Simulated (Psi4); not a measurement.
ZnH$_{2}$: polarizability calculation (part 2 of 2)

Continued. System: ZnH$_{2}$. Method: CCSD/cc-pV(D+d)Z, RHF, sfX2C (Psi4 1.11). The geometry comes from this level: PBE0-D4/def2-TZVP.

Geometry of the input (Å):
```
Zn -0.0037  -0.0216  -0.0044
H  0.5906  1.3242  0.4655
H  -0.5979  -1.3674  -0.4744
```

The program's output, continued
```
MP2 correlation energy -0.3637859814007227
                Solving CC Amplitude Equations
                ------------------------------
  Iter             Energy              RMS        T1Diag      D1Diag    New D1Diag    D2Diag
  ----     ---------------------    ---------   ----------  ----------  ----------   --------
     0        -0.363785981400723    0.000e+00    0.000000    0.000000    0.000000    0.110321
     1        -0.319253290936001    8.475e-02    0.016929    0.040418    0.040418    0.135118
     2        -0.339025047981053    3.581e-02    0.014615    0.038556    0.038556    0.142683
     3        -0.342352917963571    1.418e-02    0.018059    0.050309    0.050309    0.150266
     4        -0.341529799162848    3.977e-03    0.018841    0.053652    0.053652    0.151592
     5        -0.341594166522606    1.878e-03    0.019240    0.055767    0.055767    0.152030
     6        -0.341707568759974    5.279e-04    0.019321    0.056199    0.056199    0.152110
     7        -0.341689076932942    1.629e-04    0.019331    0.056278    0.056278    0.152117
     8        -0.341689628026183    4.062e-05    0.019335    0.056304    0.056304    0.152124
     9        -0.341691775787121    1.091e-05    0.019335    0.056304    0.056304    0.152124
    10        -0.341691359565490    4.998e-06    0.019336    0.056308    0.056308    0.152124
    11        -0.341691393298871    1.780e-06    0.019336    0.056308    0.056308    0.152124
    12        -0.341691410142963    7.220e-07    0.019336    0.056309    0.056309    0.152124
    13        -0.341691356428987    1.722e-07    0.019336    0.056309    0.056309    0.152123
    14        -0.341691367708397    5.698e-08    0.019336    0.056309    0.056309    0.152123
    15        -0.341691368968020    1.960e-08    0.019336    0.056309    0.056309    0.152123
    16        -0.341691368401764    6.599e-09    0.019336    0.056309    0.056309    0.152123

    Iterations converged.

    Largest TIA Amplitudes:
              5   4        -0.0425608094
              4   9        -0.0213631996
              3  10        -0.0213631994
              2   4         0.0209541742
              2   2        -0.0208906658
              2   8        -0.0184533182
              0  12        -0.0172678332
              1  11        -0.0169708675
              5   2         0.0149939403
              5  20         0.0101161684

    Largest TIjAb Amplitudes:
      6   6   4   4        -0.0537452383
      5   5   4   4        -0.0329290757
      6   6   2   4         0.0304327367
      6   6   4   2         0.0304327367
      6   6   8   8        -0.0297327351
      5   5   0   0        -0.0276326431
      5   5   1   1        -0.0276326429
      5   6   4   7        -0.0273554876
      6   5   7   4        -0.0273554876
      6   6   2   2        -0.0264141776

    SCF energy       (wfn)                    = -1792.130477602076098
    Reference energy (file100)                = -1792.130477602071778

    Opposite-spin MP2 correlation energy      =   -0.243486208763346
    Same-spin MP2 correlation energy          =   -0.120299772637377
    Singles MP2 correlation energy            =   -0.000000000000000
    MP2 correlation energy                    =   -0.363785981400723
      * MP2 total energy                      = -1792.494263583472502

    Opposite-spin CCSD correlation energy     =   -0.240363715696786
    Same-spin CCSD correlation energy         =   -0.101327652704980
    Singles CCSD correlation energy           =    0.000000000000000
    CCSD correlation energy                   =   -0.341691368401764
      * CCSD total energy                     = -1792.472168970473604

			**************************
			*                        *
			*         CCHBAR         *
			*                        *
			**************************

			**************************
			*        CCLAMBDA        *
			**************************

	Nuclear Rep. energy (wfn)     =   20.729909730469121
	Reference           (wfn)     =                    0
	SCF energy          (wfn)     = -1792.130477602076098
	Reference energy    (CC_INFO) = -1792.130477602071778
	CCSD energy         (CC_INFO) =   -0.341691368401764
	Total CCSD energy   (CC_INFO) = -1792.472168970473604

	Input parameters:
	-----------------
	Maxiter           =     50
	Convergence       = 1.0e-07
	Restart           =     No
	Cache Level       =     2
	Model III         =     No
	DIIS              =     Yes
	AO Basis          =     No
	ABCD              =     NEW
	Local CC          =     No
	Parameters for left-handed eigenvectors:
	    Irr   Root  Ground-State?    EOM energy        R0
	  1   0     0        Yes       0.0000000000   1.0000000000
	Labels for eigenvector 1:
	LIA 0 -1, Lia 0 -1, LIJAB 0 -1, Lijab 0 -1, LIjAb 0 -1, 2LIjAb - LIjbA 0 -1
	Deleting old CC_LAMBDA data.
	Symmetry of left-hand state: A
	Symmetry of left-hand eigenvector: A

	          Solving Lambda Equations
	          ------------------------
	Iter     PseudoEnergy or Norm         RMS
	----     ---------------------     --------
	   0        -0.342348620171234    0.000e+00
	   1        -0.343552258860071    3.864e-02
	   2        -0.339318157003272    9.826e-03
	   3        -0.339275832835224    4.651e-03
	   4        -0.338979644644450    1.434e-03
	   5        -0.338974903156409    6.375e-04
	   6        -0.338997360917705    1.762e-04
	   7        -0.338989740787931    5.560e-05
	   8        -0.338990696608802    1.342e-05
	   9        -0.338990777271446    3.498e-06
	  10        -0.338990633917618    1.267e-06
	  11        -0.338990671251239    3.967e-07
	  12        -0.338990653011400    1.330e-07
	  13        -0.338990652175273    4.475e-08

	Largest LIA Amplitudes:
	          5   4        -0.0386867270
	          2   2        -0.0130077171
	          4   9        -0.0106287590
	          3  10        -0.0106287589
	          2   8        -0.0104935385
	          5  20         0.0104383962
	          6   3         0.0101409378
	          2   4         0.0098694706
	          6  13         0.0095800849
	          5   2         0.0078879332

	Largest LIjAb Amplitudes:
	  6   6   4   4        -0.0520368546
	  5   5   4   4        -0.0311093111
	  6   6   2   4         0.0290503921
	  6   6   4   2         0.0290503921
	  6   6   8   8        -0.0285577920
	  5   6   4   7        -0.0264778097
	  6   5   7   4        -0.0264778097
	  5   5   0   0        -0.0262714290
	  5   5   1   1        -0.0262714289
	  6   6   2   2        -0.0250723211

	Iterations converged.

	Overlap <L|e^T> =        0.90896348319
			**************************
			*                        *
			*       ccresponse       *
			*                        *
			**************************

	Input parameters:
	-----------------
	Property         =    POLARIZABILITY
	Reference wfn    =    RHF
	Memory (Mbytes)  =    1600.0
	Cache Level      =    0
	Print Level      =    1
	Maxiter          =    50
	Convergence      =    1.0e-07
	Restart          =    Allowed
	DIIS             =    Yes
	Model III        =    No
	Linear Model     =    No
	ABCD             =    NEW
	Irrep X          =    A
	Irrep Y          =    A
	Irrep Z          =    A
	Irrep RX         =    A
	Irrep RY         =    A
	Irrep RZ         =    A
	Gauge            =    LENGTH
	Applied field  0 =    0.077 E_h (589.00 nm, 2.105 eV, 16977.93 cm-1)
	Analyze X2 Amps  =    No
	Local CC         =    No

	Computing Mu_X-Perturbed Wave Function (0.077 E_h).
	Iter   Pseudopolarizability       RMS
	----   --------------------   -----------
	   0        14.188069671934
	   1        19.456956620579    1.053e+00
	   2        26.172536691905    6.380e-01
	   3        26.497557889277    1.211e-01
	   4        26.797810386144    6.871e-02
	   5        26.837770729498    1.945e-02
	   6        26.843353076904    1.045e-02
	   7        26.850322678420    3.327e-03
	   8        26.854047948939    8.654e-04
	   9        26.853488529850    2.767e-04
	  10        26.853514670046    8.650e-05
	  11        26.853489871135    2.536e-05
	  12        26.853514993645    1.136e-05
	  13        26.853523335926    4.447e-06
	  14        26.853526700640    2.191e-06
	  15        26.853525293972    8.064e-07
	  16        26.853524517036    4.245e-07
	  17        26.853524329880    1.257e-07
	-----------------------------------------
	Converged Mu_X-Perturbed Wfn to 4.512e-08

	Computing Mu_X-Perturbed Wave Function (-0.077 E_h).
	Iter   Pseudopolarizability       RMS
	----   --------------------   -----------
	   0        11.341333106229
	   1        14.652541541114    6.593e-01
	   2        17.500431157399    3.314e-01
	   3        17.577510616408    5.384e-02
	   4        17.650084617204    2.648e-02
	   5        17.660254242686    6.351e-03
	   6        17.661524484404    2.880e-03
	   7        17.662683154900    7.611e-04
	   8        17.663191274844    1.585e-04
	   9        17.663149153026    4.509e-05
	  10        17.663154655882    1.326e-05
	  11        17.663153471416    3.395e-06
	  12        17.663155296271    1.253e-06
	  13        17.663156149585    4.086e-07
	  14        17.663156428880    1.627e-07
	-----------------------------------------
	Converged Mu_X-Perturbed Wfn to 5.470e-08

	Computing Mu_Y-Perturbed Wave Function (0.077 E_h).
	Iter   Pseudopolarizability       RMS
	----   --------------------   -----------
	   0        14.188069683923
	   1        19.456956637872    1.053e+00
	   2        26.172536717674    6.380e-01
	   3        26.497557915374    1.211e-01
	   4        26.797810412774    6.871e-02
	   5        26.837770756250    1.945e-02
	   6        26.843353103609    1.045e-02
	   7        26.850322705109    3.327e-03
	   8        26.854047975638    8.654e-04
	   9        26.853488556548    2.767e-04
	  10        26.853514696743    8.650e-05
	  11        26.853489897830    2.536e-05
	  12        26.853515020339    1.136e-05
	  13        26.853523362621    4.447e-06
	  14        26.853526727335    2.191e-06
	  15        26.853525320668    8.064e-07
	  16        26.853524543731    4.245e-07
	  17        26.853524356576    1.257e-07
	-----------------------------------------
	Converged Mu_Y-Perturbed Wfn to 4.512e-08

	Computing Mu_Y-Perturbed Wave Function (-0.077 E_h).
	Iter   Pseudopolarizability       RMS
	----   --------------------   -----------
	   0        11.341333115535
	   1        14.652541553631    6.593e-01
	   2        17.500431173390    3.314e-01
	   3        17.577510632432    5.384e-02
	   4        17.650084633289    2.648e-02
	   5        17.660254258782    6.351e-03
	   6        17.661524500490    2.880e-03
	   7        17.662683170983    7.611e-04
	   8        17.663191290928    1.585e-04
	   9        17.663149169109    4.509e-05
	  10        17.663154671966    1.326e-05
	  11        17.663153487499    3.395e-06
	  12        17.663155312354    1.253e-06
	  13        17.663156165668    4.086e-07
	  14        17.663156444964    1.627e-07
	-----------------------------------------
	Converged Mu_Y-Perturbed Wfn to 5.470e-08

	Computing Mu_Z-Perturbed Wave Function (0.077 E_h).
	Iter   Pseudopolarizability       RMS
	----   --------------------   -----------
	   0        20.177497925787
	   1        28.920744308101    1.334e+00
	   2        40.670528428163    7.852e-01
	   3        40.916416546726    9.807e-02
	   4        41.126204246152    4.362e-02
	   5        41.155818030804    1.070e-02
	   6        41.146262563216    4.619e-03
	   7        41.147105182547    1.863e-03
	   8        41.150219380308    8.620e-04
	   9        41.150291586066    2.730e-04
	  10        41.150307128156    1.206e-04
	  11        41.150271608381    4.138e-05
	  12        41.150295892758    1.562e-05
	  13        41.150318799093    4.338e-06
	  14        41.150328252583    1.626e-06
	  15        41.150332016634    6.854e-07
	  16        41.150332604811    2.489e-07
	-----------------------------------------
	Converged Mu_Z-Perturbed Wfn to 8.705e-08

	Computing Mu_Z-Perturbed Wave Function (-0.077 E_h).
	Iter   Pseudopolarizability       RMS
	----   --------------------   -----------
	   0        16.096111993519
	   1        21.758877423124    8.757e-01
	   2        27.033463531262    4.347e-01
	   3        27.113708113397    4.813e-02
	   4        27.175913943659    2.042e-02
	   5        27.183956647263    4.788e-03
	   6        27.182574855835    2.180e-03
	   7        27.183489481912    7.653e-04
	   8        27.184178434540    2.277e-04
	   9        27.184174965454    4.825e-05
	  10        27.184170451313    1.491e-05
	  11        27.184165734208    4.896e-06
	  12        27.184166424190    1.246e-06
	  13        27.184167803901    3.971e-07
	  14        27.184168410017    1.161e-07
	-----------------------------------------
	Converged Mu_Z-Perturbed Wfn to 4.867e-08

	Computing <<Mu;Mu>_(0.077) tensor.

                 CCSD Dipole Polarizability (Length Gauge) [(e^2 a0^2)/E_h]:
  -------------------------------------------------------------------------
   Evaluated at omega = 0.077357 E_h (589.00 nm, 2.105 eV, 16977.93 cm-1)
  -------------------------------------------------------------------------

                   0                     1                     2

    0     21.179674790184645     0.000000061765607    -0.000339458170893
    1      0.000000061765607    21.179674810278950    -0.000399099563052
    2     -0.000339458170893    -0.000399099563052    32.641824641497976

	alpha_(0.077) =      25.000391413987 a.u.

    Psi4 run time: 0:00:50.52
```

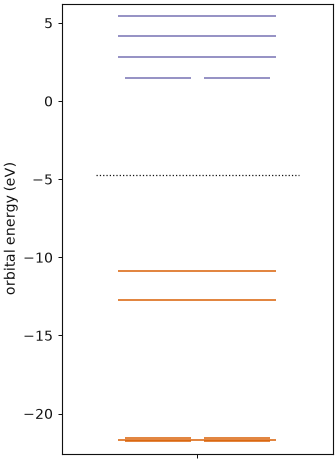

Fig. 1: Orbital energies near the frontier (SCF reference); the dotted line parts filled from empty levels, and levels within 0.02 eV of each other stand side by side. Highest filled −10.88 eV, lowest empty 1.48 eV, 12.36 eV apart.

Key numbers

| quantity | value |
| --- | --- |
| outcome | converged |
| total energy | −1792.472169 hartree |
| SCF energy | −1792.130478 hartree |
| MP2 energy | −1792.494264 hartree |
| CCSD energy | −1792.472169 hartree |
| correlation energy | −0.341691 hartree |
| basis functions | 53 |
| T1 diagnostic | 0.019 |
| HOMO of the SCF reference | −10.88 eV |
| LUMO of the SCF reference | 1.48 eV |
| wall time | 52 s |
| peak memory | 1.2 GiB |

Remarks

Settings noted for this run: num_frozen_uocc set to 4.

Hardware used: one thread of Intel Xeon 6975P-C (Granite Rapids). The host was shared with other jobs.
